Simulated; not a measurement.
# The 2H-MoTe2 monolayer under a gate

How does the 2H-MoTe2 monolayer take up charge from its gate?

Main program and level: unnamed code; plane-wave DFT, PBE-D3(BJ), built-in PAW.

## (1) The structure

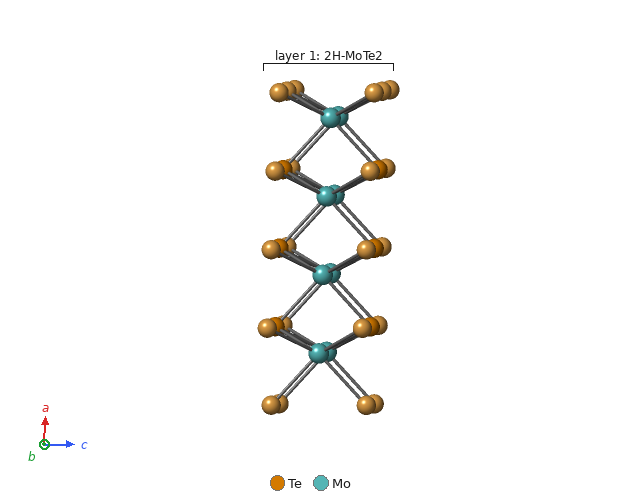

The cell as given, from the side, with the c axis across the page (tellurium orange, molybdenum teal). 3×1×1 cells are drawn. Some periodic images of atoms are drawn too.

The cell holds 3 atoms: 2 Te and 1 Mo. Cell: a = 3.550 Å, b = 3.550 Å, c = 38.574 Å, α = 90.0°, β = 90.0°, γ = 120.0°. Vacuum lies along c.

## (2) Relaxation

The starting cell is a guess, so the in-plane lattice and the atoms are relaxed first, with the slab cut off from its images along the normal.

File input.yaml:

```yaml
crystal:
  lattice:
    - [3.55, 0.0, 0.0]
    - [-1.775, 3.0743901834, 0.0]
    - [0.0, 0.0, 38.5741026309]
  atoms:
    - { symbol: Te, position: [0.3333333333, 0.6666666667, 0.4510798389] }
    - { symbol: Mo, position: [0.0, 0.0, 0.5] }
    - { symbol: Te, position: [0.3333333333, 0.6666666667, 0.5489201611] }
  periodic: [true, true, false]
kpoints:
  mp_grid: { grid: [12, 12, 1] }
hamiltonian:
  xc: pbe
  dispersion: d3bj
scf:
  occupations: { method: fermi_dirac, width: 0.05 }
  convergence: { dr2_threshold: 1.0e-09 }
relax:
  f_tol: 0.004
  max_steps: 90
  cell: {}
output:
  write_potential: true
  write_density: true
  volumetric_format: npy
```

The run is started by

```sh
$ dft run input.yaml --threads 4 --pin off --max-ram 6144MiB --backend cpu --events-out ev --progress --plain --runs-dir out
```

Numbers of over 12 decimals in the logs are rounded to 6 here.

What it wrote:

```text
Warning: relax.cell: scf.convergence.dr2_threshold = 1e-9 eV is looser than the 1.58122847141e-10 eV advised for a relaxation that steers and ends on the stress (1e-10 eV for each atom of the cell: 3, times the square of relax.cell.stress_2d_tol = 0.05 N/m over 13.8 Å (the atoms' height at the walk's start and 5 Å past either face), 3.630e-2 GPa, over a crystal's default 0.05). What an SCF threshold leaves in a stress goes as its square root, and in the free energy as the threshold itself, and one threshold admits the most on a small cell: [figures from the program's tests cut] Set scf.convergence.dr2_threshold to 1.58122847141e-10 eV or tighter. [rest of the remark cut]
Engine: dft, aarch64-unknown-linux-gnu
Pseudopotentials: kind: paw
Pseudopotential: Te, paw, valence charge 16, recommended cutoff 420 eV (normal), Te.paw
Pseudopotential: Mo, paw, valence charge 14, recommended cutoff 420 eV (normal), Mo.paw
Functional definition: PBE
  parameter kappa = 0.804
  parameter beta = 0.066725
  exchange = pbe_x(kappa = kappa, mu = beta*pi^2/3)
  correlation = pbe_c(beta = beta)
Crystal: 3 atoms, lattice volume = 421.001 Å³
Basis set: ecut = 420 eV, 8151 PW (Γ), exchange–correlation on 48×48×540 points (8 copies of the dense FFT grid, shifted against one another)
Bands: 28, of which v1, the nominal top of the filled ones, is band 23 counted from 1 (22 counted from 0)
Symmetry: 12 space group operations
Space group: P-6m2 (ITA 187), of the structure as read, at distance tolerance 7.5e-5 Å
k-points: 19 of 144 (time reversal used)
Non-local potential: Te, projectors of the file, l = 0: 2, l = 1: 2, l = 2: 2, l = 3: 2
Non-local potential: Mo, projectors of the file, l = 0: 3, l = 1: 2, l = 2: 2, l = 3: 1
PAW form: soft (Blöchl's): semilocal exchange-correlation on the pseudo side does not see the compensation charge
PAW one-centre angular grid: Te, 590 points (default); XC on 64 Gauss nodes
PAW one-centre angular grid: Mo, 590 points (default); XC on 64 Gauss nodes
Initial density: superposition of atomic densities (neutral atoms: chi_scale 0, normalization atom), corrected by the library's trained network
Initial wavefunctions: pseudopotential atomic-orbital guess
Functional: x = pbe(κ = 0.804, μ = 0.219515), c = pbe(β = 0.066725)
SCF iter   1: F=—  HF=-18917.801173 eV  |F-HF|=—  |Δ(HF+E_count)|=         —  Δρ=2.08e-3  dr2=8.99e-3  ethr=1.77e-3  ⟨swp⟩=16.7  Hψ=3997  notcnv=0
preconditioner: auto → Resta (q_TF=auto, 1.886 Å⁻¹)  ε∞=2.2  [insulator: Δε(μ)=1.089 eV  Ē_g=6.966 eV  σ=0.050 eV  W_gap=1.00  n_scr=22 (ndim 8)  ℏωp=7.7 eV  f_vac=0.791  D(μ)=0.00/eV (n_scr^D=0)  ε∞_Penn≈2.2  vacuum switching on, ρ_ref=3.5e-3 e/Å³]
SCF iter   2: F=—  HF=-18917.805297 eV  |F-HF|=—  |Δ(HF+E_count)|=   4.12e-3  Δρ=1.30e-3  dr2=1.07e-2  ethr=1.95e-5  ⟨swp⟩=3.7  Hψ=1407  notcnv=0  defer=3
SCF iter   3: F=—  HF=-18917.807039 eV  |F-HF|=—  |Δ(HF+E_count)|=   1.74e-3  Δρ=1.12e-3  dr2=1.35e-2  ethr=1.95e-5  ⟨swp⟩=3.1  Hψ=831  notcnv=0  defer=3
SCF iter   4: F=—  HF=-18917.806324 eV  |F-HF|=—  |Δ(HF+E_count)|=   7.15e-4  Δρ=4.51e-4  dr2=3.37e-4  ethr=1.95e-5  ⟨swp⟩=2.5  Hψ=681  notcnv=0  defer=3
SCF iter   5: F=—  HF=-18917.806860 eV  |F-HF|=—  |Δ(HF+E_count)|=   5.37e-4  Δρ=4.92e-5  dr2=1.48e-5  ethr=7.32e-7  ⟨swp⟩=3.2  Hψ=984  notcnv=0  defer=3
SCF iter   6: F=—  HF=-18917.806866 eV  |F-HF|=—  |Δ(HF+E_count)|=   5.49e-6  Δρ=2.23e-5  dr2=1.79e-6  ethr=3.22e-8  ⟨swp⟩=2.6  Hψ=877  notcnv=0  defer=3
SCF iter   7: F=—  HF=-18917.806888 eV  |F-HF|=—  |Δ(HF+E_count)|=   2.21e-5  Δρ=6.30e-6  dr2=2.21e-7  ethr=3.89e-9  ⟨swp⟩=2.9  Hψ=1109  notcnv=0  defer=3
SCF iter   8: F=—  HF=-18917.806888 eV  |F-HF|=—  |Δ(HF+E_count)|=   1.45e-8  Δρ=2.78e-6  dr2=4.69e-8  ethr=4.80e-10  ⟨swp⟩=3.3  Hψ=1151  notcnv=0  defer=3
SCF iter   9: F=—  HF=-18917.806888 eV  |F-HF|=—  |Δ(HF+E_count)|=   1.63e-9  Δρ=7.85e-7  dr2=2.44e-9  ethr=1.02e-10  ⟨swp⟩=3.6  Hψ=963  notcnv=0  defer=3
SCF iter  10: F=-18917.806888 eV  HF=-18917.806888 eV  |F-HF|=6.91e-10  |Δ(HF+E_count)|=   1.26e-9  Δρ=1.60e-7  dr2=8.83e-11  ethr=2.17e-12  ⟨swp⟩=12.5  Hψ=3876  notcnv=0
SCF 1 converged in 10 iterations: F = -18917.806888 eV  dr2 = 8.83e-11
  greatest PAW one-centre occupation: 0.998 electrons in one spin orbital (limit 2), on the Mo atom at site 1 (counted from 0), in its partial waves of l = 0
relax step   1: F+E_penalty+E_count = -18917.80688792 eV  Δ(F+E_penalty+E_count) = +0.000e0 eV  max|allowed force component| = 1.057e0 eV/Å  Δτ_max = 0.0000 Å  P = -3.338 N/m  Ω = 421.001 Å³  fix = [c, alpha, beta]  reactions: c -0.000 N/m  (10 SCF iters, accepted)
Crystal: 3 atoms, lattice volume = 415.716 Å³
Basis set: ecut = 420 eV, 8091 PW (Γ), exchange–correlation on 48×48×540 points (8 copies of the dense FFT grid, shifted against one another)
Initial density: handed on by an earlier stage of this run
Initial wavefunctions: those handed on with the density
iter 1 solved again at ethr=6.39e-4 eV; its pass at ethr=3.10e-3 eV (dr2=2.94e-1 eV) is discarded
SCF iter   1: F=—  HF=-18917.746555 eV  |F-HF|=—  |Δ(HF+E_count)|=         —  Δρ=6.44e-3  dr2=2.99e-1  ethr=6.39e-4  ⟨swp⟩=2.0  Hψ=4131  notcnv=0
preconditioner: auto → Resta (q_TF=auto, 1.890 Å⁻¹)  ε∞=2.1  [insulator: Δε(μ)=0.917 eV  Ē_g=7.505 eV  σ=0.050 eV  W_gap=1.00  n_scr=22 (ndim 8)  ℏωp=7.7 eV  f_vac=0.801  D(μ)=0.00/eV (n_scr^D=0)  ε∞_Penn≈2.1  vacuum switching on, ρ_ref=4.1e-3 e/Å³]
SCF iter   2: F=—  HF=-18917.771498 eV  |F-HF|=—  |Δ(HF+E_count)|=   2.49e-2  Δρ=6.60e-3  dr2=5.53e-1  ethr=6.39e-4  ⟨swp⟩=4.1  Hψ=995  notcnv=0
SCF iter   3: F=—  HF=-18917.705227 eV  |F-HF|=—  |Δ(HF+E_count)|=   6.63e-2  Δρ=2.04e-3  dr2=1.09e-2  ethr=6.39e-4  ⟨swp⟩=3.6  Hψ=1039  notcnv=0  defer=4
SCF iter   4: F=—  HF=-18917.702286 eV  |F-HF|=—  |Δ(HF+E_count)|=   2.94e-3  Δρ=4.98e-4  dr2=7.61e-4  ethr=2.36e-5  ⟨swp⟩=3.3  Hψ=980  notcnv=0  defer=5
SCF iter   5: F=—  HF=-18917.702291 eV  |F-HF|=—  |Δ(HF+E_count)|=   5.63e-6  Δρ=1.25e-4  dr2=1.05e-4  ethr=1.65e-6  ⟨swp⟩=3.6  Hψ=1076  notcnv=0  defer=5
SCF iter   6: F=—  HF=-18917.702281 eV  |F-HF|=—  |Δ(HF+E_count)|=   1.07e-5  Δρ=2.72e-5  dr2=2.79e-6  ethr=2.29e-7  ⟨swp⟩=3.0  Hψ=866  notcnv=0  defer=5
SCF iter   7: F=—  HF=-18917.702298 eV  |F-HF|=—  |Δ(HF+E_count)|=   1.71e-5  Δρ=5.44e-6  dr2=2.24e-7  ethr=6.06e-9  ⟨swp⟩=3.5  Hψ=1155  notcnv=0  defer=5
SCF iter   8: F=—  HF=-18917.702298 eV  |F-HF|=—  |Δ(HF+E_count)|=   1.10e-7  Δρ=1.24e-6  dr2=8.44e-9  ethr=4.88e-10  ⟨swp⟩=3.2  Hψ=916  notcnv=0  defer=5
[...]
iter 1 solved again at ethr=2.71e-4 eV; its pass at ethr=3.10e-3 eV (dr2=1.25e-1 eV) is discarded
SCF iter   1: F=—  HF=-18917.931798 eV  |F-HF|=—  |Δ(HF+E_count)|=         —  Δρ=4.41e-3  dr2=1.20e-1  ethr=2.71e-4  ⟨swp⟩=2.5  Hψ=4097  notcnv=0
preconditioner: auto → Resta (q_TF=auto, 1.894 Å⁻¹)  ε∞=2.1  [insulator: Δε(μ)=1.234 eV  Ē_g=7.285 eV  σ=0.050 eV  W_gap=1.00  n_scr=22 (ndim 8)  ℏωp=7.8 eV  f_vac=0.791  D(μ)=0.00/eV (n_scr^D=0)  ε∞_Penn≈2.1  vacuum switching on, ρ_ref=3.8e-3 e/Å³]
SCF iter   2: F=—  HF=-18917.940890 eV  |F-HF|=—  |Δ(HF+E_count)|=   9.09e-3  Δρ=4.42e-3  dr2=2.64e-1  ethr=2.62e-4  ⟨swp⟩=4.1  Hψ=1010  notcnv=0
SCF iter   3: F=—  HF=-18917.913813 eV  |F-HF|=—  |Δ(HF+E_count)|=   2.71e-2  Δρ=1.61e-3  dr2=9.77e-3  ethr=2.62e-4  ⟨swp⟩=3.7  Hψ=1014  notcnv=0  defer=2
SCF iter   4: F=—  HF=-18917.912581 eV  |F-HF|=—  |Δ(HF+E_count)|=   1.23e-3  Δρ=5.27e-4  dr2=5.79e-4  ethr=2.12e-5  ⟨swp⟩=3.1  Hψ=846  notcnv=0  defer=2
SCF iter   5: F=—  HF=-18917.912589 eV  |F-HF|=—  |Δ(HF+E_count)|=   7.53e-6  Δρ=1.45e-4  dr2=1.54e-4  ethr=1.26e-6  ⟨swp⟩=3.5  Hψ=1078  notcnv=0  defer=2
SCF iter   6: F=—  HF=-18917.912574 eV  |F-HF|=—  |Δ(HF+E_count)|=   1.44e-5  Δρ=3.15e-5  dr2=4.63e-6  ethr=3.34e-7  ⟨swp⟩=2.8  Hψ=676  notcnv=0  defer=2
SCF iter   7: F=—  HF=-18917.912578 eV  |F-HF|=—  |Δ(HF+E_count)|=   3.84e-6  Δρ=1.10e-5  dr2=5.99e-7  ethr=1.01e-8  ⟨swp⟩=3.7  Hψ=1221  notcnv=0  defer=2
SCF iter   8: F=—  HF=-18917.912597 eV  |F-HF|=—  |Δ(HF+E_count)|=   1.86e-5  Δρ=3.08e-6  dr2=7.27e-8  ethr=1.30e-9  ⟨swp⟩=3.5  Hψ=1108  notcnv=0  defer=2
SCF iter   9: F=-18917.912597 eV  HF=-18917.912597 eV  |F-HF|=1.40e-9  |Δ(HF+E_count)|=  9.90e-10  Δρ=3.61e-7  dr2=3.22e-10  ethr=2.17e-12  ⟨swp⟩=12.3  Hψ=4941  notcnv=0
SCF 3 converged in 9 iterations: F = -18917.912597 eV  dr2 = 3.22e-10
relax step   3: F+E_penalty+E_count = -18917.91259681 eV  Δ(F+E_penalty+E_count) = -1.057e-1 eV  max|allowed force component| = 1.817e-1 eV/Å  Δτ_max = 0.0586 Å  P = -0.522 N/m  Ω = 411.416 Å³  energy of the carried Pulay correction = +3.189e-4 eV  fix = [c, alpha, beta]  reactions: c -0.000 N/m  (9 SCF iters, accepted)
[...]
relax step   4: F+E_penalty+E_count = -18917.91522793 eV  Δ(F+E_penalty+E_count) = -2.631e-3 eV  max|allowed force component| = 2.447e-2 eV/Å  Δτ_max = 0.0130 Å  P = +0.078 N/m  Ω = 409.976 Å³  energy of the carried Pulay correction = +3.674e-4 eV  fix = [c, alpha, beta]  reactions: c +0.000 N/m  (8 SCF iters, accepted)
[...]
relax step   5: F+E_penalty+E_count = -18917.91527034 eV  Δ(F+E_penalty+E_count) = -4.241e-5 eV  max|allowed force component| = 1.323e-3 eV/Å  Δτ_max = 0.0016 Å  P = +0.003 N/m  Ω = 410.151 Å³  energy of the carried Pulay correction = +3.615e-4 eV  fix = [c, alpha, beta]  reactions: c +0.000 N/m  (6 SCF iters, accepted)
Initial wavefunctions: pseudopotential atomic-orbital guess (no wavefunctions were taken with the density)
iter 1 solved again at ethr=1.67e-7 eV; its pass at ethr=3.10e-3 eV (dr2=7.69e-5 eV) is discarded
SCF iter   1: F=—  HF=-18917.914863 eV  |F-HF|=—  |Δ(HF+E_count)|=         —  Δρ=1.48e-5  dr2=1.27e-7  ethr=1.67e-7  ⟨swp⟩=6.7  Hψ=6447  notcnv=0
preconditioner: auto → Resta (q_TF=auto, 1.895 Å⁻¹)  ε∞=2.1  [insulator: Δε(μ)=1.189 eV  Ē_g=7.279 eV  σ=0.050 eV  W_gap=1.00  n_scr=22 (ndim 8)  ℏωp=7.8 eV  f_vac=0.793  D(μ)=0.00/eV (n_scr^D=0)  ε∞_Penn≈2.1  vacuum switching on, ρ_ref=3.8e-3 e/Å³]
SCF iter   2: F=—  HF=-18917.914891 eV  |F-HF|=—  |Δ(HF+E_count)|=   2.78e-5  Δρ=7.32e-6  dr2=2.99e-8  ethr=2.77e-10  ⟨swp⟩=4.1  Hψ=1343  notcnv=0
SCF iter   3: F=—  HF=-18917.914891 eV  |F-HF|=—  |Δ(HF+E_count)|=   5.00e-8  Δρ=1.38e-6  dr2=8.08e-9  ethr=6.50e-11  ⟨swp⟩=2.8  Hψ=1054  notcnv=0
SCF iter   4: F=—  HF=-18917.914891 eV  |F-HF|=—  |Δ(HF+E_count)|=   3.50e-9  Δρ=1.41e-6  dr2=2.61e-8  ethr=1.76e-11  ⟨swp⟩=3.7  Hψ=1154  notcnv=0  recentre
SCF iter   5: F=-18917.914891 eV  HF=-18917.914891 eV  |F-HF|=2.62e-10  |Δ(HF+E_count)|=   2.66e-9  Δρ=3.53e-7  dr2=4.48e-10  ethr=2.17e-12  ⟨swp⟩=16.2  Hψ=5000  notcnv=0
SCF 6 converged in 5 iterations: F = -18917.914891 eV  dr2 = 4.48e-10
relax step   6: F+E_penalty+E_count = -18917.91489131 eV  Δ(F+E_penalty+E_count) = +3.790e-4 eV  max|allowed force component| = 1.262e-3 eV/Å  Δτ_max = 0.0000 Å  P = +0.004 N/m  Ω = 410.151 Å³  fix = [c, alpha, beta]  reactions: c +0.000 N/m  stress off target by 4.44e-3 N/m on what of the cell is left free  SCF on the basis re-selected at this cell (its energy is not comparable with the rows above)  (5 SCF iters)
basis re-selected at this cell: Δ(F+E_penalty+E_count) = +3.790e-4 eV, ΔP = +0.001 N/m vs the last step (what re-selecting the basis moved, of the pressure what is left beyond the Pulay correction that the steps carried, after the strain that the cell walked since its last selection, with what the two solves' SCF thresholds leave and, on support functions, any second-order correction that the steps lacked; it is no m [...]
WARN: The output density's exchange-correlation potential varies sharply where the density is thin. Do not read a vacuum level from v_tot or v_xc, or from such a field of the output density. On a cell that repeats whose density bears no net charge and no dipole along the vacuum's axis use v_es (v_loc + v_h of the components); under efield.dipole_correction with no amplitude use v_es + v_field, which holds any externa [...]
SCF converged after 5 iterations
Free energy (F): -18917.914891 eV
Harris-Foulkes:  -18917.914891 eV  (|F-HF|=2.62e-10)
Internal energy: -18917.914891 eV  (E = F + TS)
E sigma→0 (E₀):  -18917.914891 eV
Entropy (-TS):   -0.000001 eV (-0.000 meV/atom)
Fermi energy:    -4.247666 eV
--- Per-component energies (eV) ---
  E_band       = -1359.849087
  E_kinetic    = 804.281391
  E_local      = -143680.472169  (includes V_loc(G=0)·N_el)
  E_nonlocal   = -476.340012
  E_hartree    = 71668.014895
  E_xc         = -432.639024
  E_vxc        = -438.086829  (∫ρ·V_xc dr)
  E_paw        = -12526.997037  (= ΣΔE_a)
  E_vpaw       = -905.258221  (= ΣTr[D̂ρ^β])
  E_aug_tail   = -0.000305  (compensation charges beyond the density's cutoff)
  E_ewald      = 65727.438967
  E_disp       = -1.201596  (pairwise vdW)
  E_smearing   = -0.000001  (= −TS)
  E_closure    = 0.000000  (closes the sum)
  Σ components = -18917.914891   (vs F -18917.914891, Δ=0.00e0)
--- Forces (eV/Å), atoms counted from 1 ---
  atom   1  Te     0.00000000    -0.00000000     0.00126178
  atom   2  Mo     0.00000000     0.00000000    -0.00000000
  atom   3  Te     0.00000000    -0.00000000    -0.00126178
  max |Σ_I F_I| component: 9.25e-18 eV/Å
--- 2D stress c σ (N/m, compression-positive) ---
        0.004438      -0.000000      -0.000000
       -0.000000       0.004438      -0.000000
       -0.000000      -0.000000       0.000000
  P = ½ c Tr σ = 0.0044 N/m
--- Band table (eV; the first three rows and the last of 19) ---
  k-point 0: bands = [... 19 lower, -6.4216, -5.6448, -5.6448, -5.4067, -1.6286, -1.6286, -1.3552, -1.3552, ... 1 higher]
  k-point 1: bands = [... 19 lower, -6.3395, -5.7749, -5.5873, -5.4067, -2.0436, -1.9439, -1.5712, -1.5510, ... 1 higher]
  k-point 2: bands = [... 19 lower, -6.1073, -6.0949, -5.6723, -5.4642, -2.8434, -2.5859, -2.0660, -1.3848, ... 1 higher]
  k-point 18: bands = [... 19 lower, -7.8619, -7.7546, -6.6291, -4.8254, -3.6360, -3.0128, -2.2227, -0.6661, ... 1 higher]
  the weakly bound empty levels are not read free of the cell's end (no_gap_told)
--- Relaxed structure (5 steps of the walk, 4 accepted, 1 SCFs on fresh bases) ---
  F+E_penalty+E_count = -18917.91489131 eV   max|allowed force component| = 1.262e-3 eV/Å   (the final SCF, on the basis selected at the relaxed cell)
  cell:  # Å, volume = 410.1511 Å³
    - [3.503957, 0, 0]
    - [-1.751978, 3.034516, 0]
    - [0, 0, 38.5741026309]
  atoms:
    - { symbol: Te, position: [0.333333, 0.666667, 0.452895] }
    - { symbol: Mo, position: [0, -2.8783559898885975e-17, 0.5] }
    - { symbol: Te, position: [0.333333, 0.666667, 0.547105] }
```

It took 31 s on 4 threads of Arm Neoverse V2, shared host; peak memory 0.82 GiB.

The steps of the relaxation:

| step | energy less that of the first step (eV) | largest force component (eV/Å) | volume (Å³) |
| --- | --- | --- | --- |
| 1 | 0.0000 | 1.0569 | 421.00 |
| 2 | 0.1046 | 1.8834 | 415.72 |
| 3 | -0.1057 | 0.1817 | 411.42 |
| 4 | -0.1083 | 0.0245 | 409.98 |
| 5 | -0.1084 | 0.0013 | 410.15 |
| 6* | -0.1080 | 0.0013 | 410.15 |

Relaxation steps marked * repeat the geometry before them on a plane-wave basis chosen anew for their cell, so energy and pressure can jump there. Relaxation step 2 was tried and not accepted.

The run keeps the 12 symmetry operations that it works with, so distortions that break them were not tested.

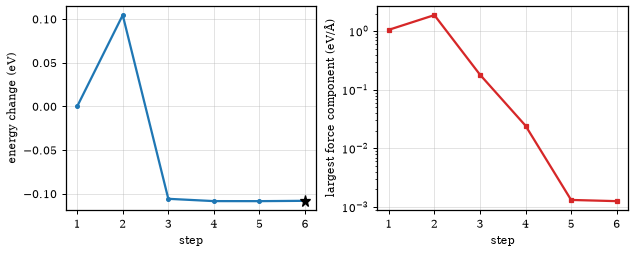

Energy and largest force along the relaxation. Stars mark steps on a basis chosen anew.

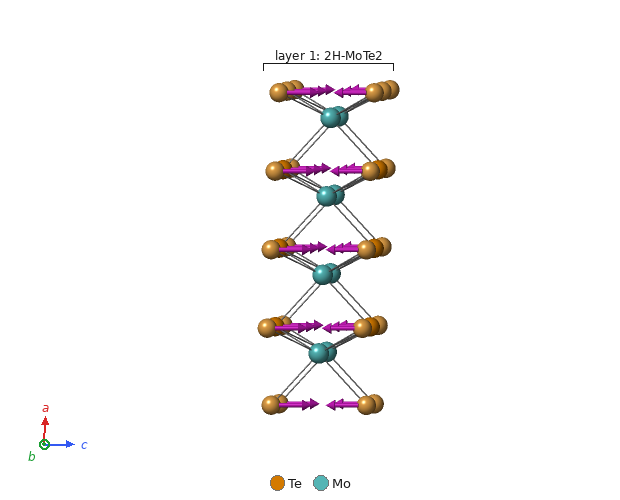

Displacements in the relaxation, exaggerated, measured against the changing cell; the longest in the cell stands for 0.07 Å. 3×1×1 cells are drawn. Some periodic images of atoms are drawn too.

| cell as run | before | after | change |
| --- | --- | --- | --- |
| a (Å) | 3.550 | 3.504 | -1.3 % |
| b (Å) | 3.550 | 3.504 | -1.3 % |

The atoms that moved most (Å, along periodic axes as changes of fractional coordinates times the final cell, across vacuum about the mean position):

| atom | dx | dy | dz | length |
| --- | --- | --- | --- | --- |
| Te3 | 0.000 | 0.000 | -0.070 | 0.070 |
| Te1 | 0.000 | 0.000 | 0.070 | 0.070 |

Final coordinates:

```xyz
3
Lattice="3.5040 0.0000 0.0000 -1.7520 3.0345 0.0000 0.0000 0.0000 38.5741" Properties=species:S:1:pos:R:3
Te    0.0000    2.0230   17.4700
Mo    0.0000    0.0000   19.2871
Te    0.0000    2.0230   21.1041
```

The lattice constant a goes from 3.550 to 3.504 Å.

[end of part 1 of 3]

[Logs are printed without paths, hosts, clocks, repeated set-up lines and the standing remarks that a program may print on its own settings, such as how far it seeks lower states.]

[Hosts, paths, dates, database ids (printed as entryN), source tags and the programs' standing remarks are cut or masked in the printed files.]

[Maps of the electrostatic potential energy from the program leave out the sawtooth potential of an applied field or a dipole correction, so their vacuum need not be flat; planar profiles and work functions include it.]
